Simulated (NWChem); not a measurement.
## Single-point calculation of BH2F (part 1 of 2)

- system: BH2F
- method: CCSD(T)/cc-pVTZ, RHF (NWChem 7.3.0)

A bond length was changed on purpose from its optimised value.

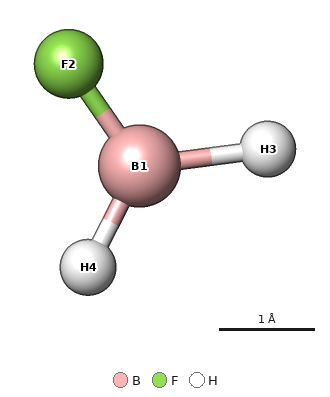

*The structure (ball-and-stick view, seen at an oblique angle; atoms are numbered from 1 in the order of the input).*

**Results in brief**

| quantity | value |
| --- | --- |
| outcome | converged |
| total energy | −125.744222 hartree |
| SCF energy | −125.360943 hartree |
| MP2 energy | −125.719139 hartree |
| CCSD energy | −125.733712 hartree |
| correlation energy | −0.383279 hartree |
| (T) correction | −0.010511 hartree |
| basis functions | 88 |
| HOMO of the SCF reference | −12.75 eV |
| LUMO of the SCF reference | 2.30 eV |
| hardware | 1 thread of Intel Xeon @ 2.90GHz (Ice Lake), 192 GiB of memory available, shared host |
| wall time | 99 s |
| peak memory | 0.18 GiB |

**The input**
```
start bfh2
title "BFH2 energy"
memory stack 880 mb heap 220 mb global 1100 mb

geometry units angstrom noautosym nocenter noautoz
 B      0.120516     0.092789    -0.063358
 F      1.209016    -0.199911     0.617342
 H     -1.012500    -0.649100     0.186200
 H      0.182016     0.986389    -0.858158
end

basis spherical bse
 B library cc-pVTZ
 F library cc-pVTZ
 H library cc-pVTZ
end

scf
 thresh 1e-08
 maxiter 80
end

ccsd
 freeze core 2
 maxiter 60
end

task ccsd(t) energy
```

Command:
```bash
nwchem bfh2.nw > bfh2.out
```

**What the program printed**
```
Northwest Computational Chemistry Package (NWChem) 7.3.0
             --------------------------------------------------------

           Job information
           ---------------

    nwchem branch   = 7.3.0
    use scalapack   = T
    input           = bfh2.nw
    prefix          = bfh2.
    data base       = ./bfh2.db
    status          = startup
    nproc           =        1

           Memory information
           ------------------

    heap     =     28835838 doubles =      220.0 Mbytes
    stack    =    115343355 doubles =      880.0 Mbytes
    global   =    144179200 doubles =     1100.0 Mbytes (distinct from heap & stack)
    total    =    288358393 doubles =     2200.0 Mbytes
    verify   = yes
    hardfail = no

           Directory information
           ---------------------

  0 permanent = .
  0 scratch   = .

                                NWChem Input Module
                                -------------------

                                    BFH2 energy
                                    -----------

 Scaling coordinates for geometry "geometry" by  1.889725989
 (inverse scale =  0.529177249)

                             Geometry "geometry" -> ""
                             -------------------------

 Output coordinates in angstroms (scale by  1.889725989 to convert to a.u.)

  No.       Tag          Charge          X              Y              Z
 ---- ---------------- ---------- -------------- -------------- --------------
    1 B                    5.0000     0.12051600     0.09278900    -0.06335800
    2 F                    9.0000     1.20901600    -0.19991100     0.61734200
    3 H                    1.0000    -1.01250000    -0.64910000     0.18620000
    4 H                    1.0000     0.18201600     0.98638900    -0.85815800

      Atomic Mass
      -----------

      B                 11.009310
      F                 18.998400
      H                  1.007825

 Effective nuclear repulsion energy (a.u.)      26.7230899773

            Nuclear Dipole moment (a.u.)
            ----------------------------
        X                 Y               Z
 ---------------- ---------------- ----------------
    20.1317044906    -1.8858803962     8.6310021994

            XYZ format geometry
            -------------------
     4
 geometry
 B                     0.12051600     0.09278900    -0.06335800
 F                     1.20901600    -0.19991100     0.61734200
 H                    -1.01250000    -0.64910000     0.18620000
 H                     0.18201600     0.98638900    -0.85815800

 ==============================================================================
                                internuclear distances
 ------------------------------------------------------------------------------
       center one      |      center two      | atomic units |  angstroms
 ------------------------------------------------------------------------------
    2 F                |   1 B                |     2.48832  |     1.31676
    4 H                |   1 B                |     2.26295  |     1.19750
 ------------------------------------------------------------------------------
                         number of included internuclear distances:          2
 ==============================================================================

 ==============================================================================
                                 internuclear angles
 ------------------------------------------------------------------------------
        center 1       |       center 2       |       center 3       |  degrees
 ------------------------------------------------------------------------------
    2 F                |   1 B                |   4 H                |   117.81
 ------------------------------------------------------------------------------
                            number of included internuclear angles:          1
 ==============================================================================

                      Basis "ao basis" -> "" (spherical)
                      -----
  [basis functions not shown]

 Summary of "ao basis" -> "" (spherical)
 ------------------------------------------------------------------------------
       Tag                 Description            Shells   Functions and Types
 ---------------- ------------------------------  ------  ---------------------
 B                          cc-pVTZ                 10       30   4s3p2d1f
 F                          cc-pVTZ                 10       30   4s3p2d1f
 H                          cc-pVTZ                  6       14   3s2p1d

                                 NWChem SCF Module
                                 -----------------

                                    BFH2 energy

  ao basis        = "ao basis"
  functions       =    88
  atoms           =     4
  closed shells   =     8
  open shells     =     0
  charge          =   0.00
  wavefunction    = RHF
  input vectors   = atomic
  output vectors  = ./bfh2.movecs
  use symmetry    = F
  symmetry adapt  = F

 Summary of "ao basis" -> "ao basis" (spherical)
 ------------------------------------------------------------------------------
       Tag                 Description            Shells   Functions and Types
 ---------------- ------------------------------  ------  ---------------------
 B                          cc-pVTZ                 10       30   4s3p2d1f
 F                          cc-pVTZ                 10       30   4s3p2d1f
 H                          cc-pVTZ                  6       14   3s2p1d

 Forming initial guess at       0.1s

      Superposition of Atomic Density Guess
      -------------------------------------

 Sum of atomic energies:        -124.94601040

      Non-variational initial energy
      ------------------------------

 Total energy =    -125.297510
 1-e energy   =    -225.145531
 2-e energy   =      73.124931
 HOMO         =      -0.357401
 LUMO         =       0.006338

 Starting SCF solution at       0.5s

 ----------------------------------------------
         Quadratically convergent ROHF

 Convergence threshold     :          1.000E-08
 Maximum no. of iterations :           80
 Final Fock-matrix accuracy:          1.000E-10
 ----------------------------------------------

              iter       energy          gnorm     gmax       time
             ----- ------------------- --------- --------- --------
                 1     -125.3238623372  7.65D-01  1.78D-01      1.6
                 2     -125.3564566824  2.57D-01  6.65D-02      2.9
                 3     -125.3609294768  1.14D-02  3.66D-03      4.7
                 4     -125.3609430564  5.98D-05  2.05D-05      7.4
                 5     -125.3609430568  2.71D-09  9.25D-10     11.9

       Final RHF  results
       ------------------

         Total SCF energy =   -125.360943056768
      One-electron energy =   -226.362977327619
      Two-electron energy =     74.278944293536
 Nuclear repulsion energy =     26.723089977315

        Time for solution =     11.4s

             Final eigenvalues
             -----------------

              1
    1  -26.3154
    2   -7.6882
    3   -1.6275
    4   -0.7971
    5   -0.7093
    6   -0.6818
    7   -0.6148
    8   -0.4684
    9    0.0847
   10    0.1807
   11    0.2010
   12    0.2444
   13    0.2775
   14    0.2979
   15    0.3303
   16    0.4896
   17    0.5032
   18    0.5301

                       ROHF Final Molecular Orbital Analysis
                       -------------------------------------

 Vector    2  Occ=2.000000D+00  E=-7.688226D+00
              MO Center=  1.2D-01,  9.3D-02, -6.3D-02, r^2= 4.0D-02
   Bfn.  Coefficient  Atom+Function         Bfn.  Coefficient  Atom+Function
  ----- ------------  ---------------      ----- ------------  ---------------
     1      0.979749  1 B  s

 Vector    3  Occ=2.000000D+00  E=-1.627521D+00
              MO Center=  1.1D+00, -1.8D-01,  5.6D-01, r^2= 3.7D-01
   Bfn.  Coefficient  Atom+Function         Bfn.  Coefficient  Atom+Function
  ----- ------------  ---------------      ----- ------------  ---------------
    33      0.550863  2 F  s                 34      0.308709  2 F  s
    32      0.155459  2 F  s

 Vector    4  Occ=2.000000D+00  E=-7.971148D-01
              MO Center=  1.0D+00, -1.3D-01,  4.9D-01, r^2= 8.8D-01
   Bfn.  Coefficient  Atom+Function         Bfn.  Coefficient  Atom+Function
  ----- ------------  ---------------      ----- ------------  ---------------
    38     -0.312609  2 F  px                 3      0.299840  1 B  s
    35     -0.252677  2 F  px                40     -0.206458  2 F  pz
    41     -0.184848  2 F  px                34     -0.173639  2 F  s
    37     -0.166993  2 F  pz

 Vector    5  Occ=2.000000D+00  E=-7.092824D-01
              MO Center=  1.1D+00, -1.3D-01,  4.9D-01, r^2= 8.0D-01
   Bfn.  Coefficient  Atom+Function         Bfn.  Coefficient  Atom+Function
  ----- ------------  ---------------      ----- ------------  ---------------
    39      0.306353  2 F  py                36      0.246454  2 F  py
    38      0.241710  2 F  px                42      0.209433  2 F  py
    35      0.194385  2 F  px                40     -0.188818  2 F  pz
    41      0.163172  2 F  px                37     -0.151925  2 F  pz

 Vector    6  Occ=2.000000D+00  E=-6.817702D-01
              MO Center=  1.1D+00, -1.8D-01,  5.7D-01, r^2= 5.5D-01
   Bfn.  Coefficient  Atom+Function         Bfn.  Coefficient  Atom+Function
  ----- ------------  ---------------      ----- ------------  ---------------
    40      0.321681  2 F  pz                39      0.294502  2 F  py
    37      0.257435  2 F  pz                36      0.235685  2 F  py
    43      0.224587  2 F  pz                42      0.205612  2 F  py

 Vector    7  Occ=2.000000D+00  E=-6.147732D-01
              MO Center= -2.9D-02,  2.7D-01, -2.8D-01, r^2= 1.6D+00
   Bfn.  Coefficient  Atom+Function         Bfn.  Coefficient  Atom+Function
  ----- ------------  ---------------      ----- ------------  ---------------
     3      0.279299  1 B  s                 76      0.206417  4 H  s
```
